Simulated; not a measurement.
**CH$_{6}$OSi$_{2}$: density, localisation and related maps**

```xyz
10

C    -0.1834    0.8523    1.2074
O     0.5353   -0.9997   -0.4469
Si   -0.2158    0.5295   -0.6840
Si    0.6453   -0.8776    1.2654
H    -1.1730    0.9280    1.6992
H     0.4497    1.6987    1.5387
H    -1.5752    0.3988   -1.3021
H     0.6261    1.4464   -1.5192
H     2.0665   -0.9072    1.7413
H    -0.1352   -1.9541    1.9574
```

Geometry: BLYP-D3(BJ)/def2-SVP.

Theory: isolated molecule in a Gaussian basis; Kohn-Sham density functional theory, functional PBE0.

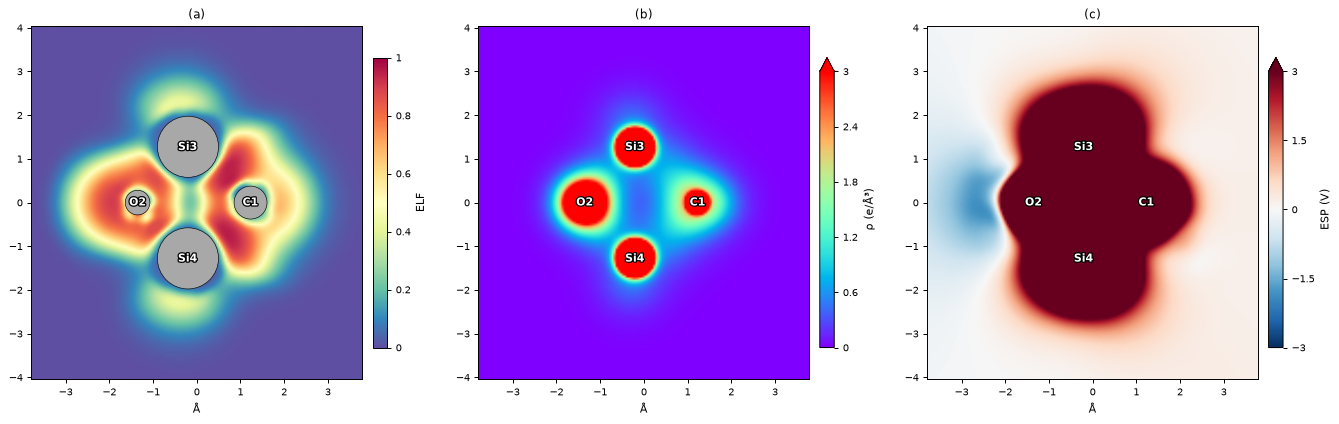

Figure 1. (a) electron localisation function; (b) electron density; (c) molecular electrostatic potential on the plane of atoms C1, Si4 and O2. Grey discs cover the atomic cores in the ELF map.

Q: Read the bonding off the picture.

A: Atoms in the plane: C, O and Si.
Si–O (1.72 Å): ρ at the midpoint is about 1 e/Å³; the ELF peaks at about 0.85 between the atoms (a shared but strongly polarised pair).
C–Si (1.92 Å): the density is about 0.88 e/Å³ at the midpoint; the ELF peaks at about 0.95 between the atoms, as expected for a covalent bond.
The ELF also peaks beside O2, away from the bonds: lone-pair regions.
In this plane, outside the dense part of the molecule, the potential is most negative (−1.9 V) near O2.

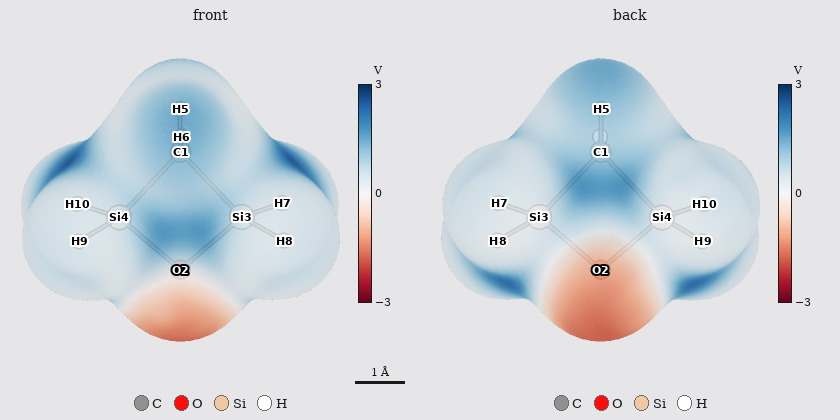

Figure 2. The molecular electrostatic potential painted on the density surface at 0.004 e/bohr³, seen from the front and from behind; red is negative and blue positive.

Q: Describe the electrostatic potential map.

A: The most negative region (about −1.7 V) lies over O2, the most positive (about +2.4 V) over Si3 and Si4. O2 is a likely acceptor of a hydrogen bond.

Q: How polar is the molecule by this calculation?

A: Its dipole moment is 1.76 D.

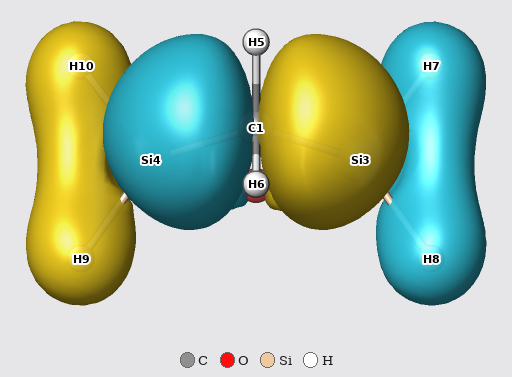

Figure 3. The HOMO at ±0.1 Å⁻³ᐟ² (yellow and cyan are the two phases), seen from one side.

Q: Where does this orbital lie, and at what energy?

A: It lies mainly on C1 (about 40 %), Si3 (about 20 %) and Si4 (about 20 %). Its energy is −8.28 eV.

Timing: the run behind this (10 atoms in its input) took 7.2 s (wall time) on 2 threads of Intel Xeon Platinum 8259CL (Skylake/Cascade Lake). Launch command: `dft run input.yaml --threads 2 --pin off --max-ram 4350MiB --events-out events.jsonl --progress --plain --runs-dir runs`. The host was shared, so the time is rough. The program was a development build.
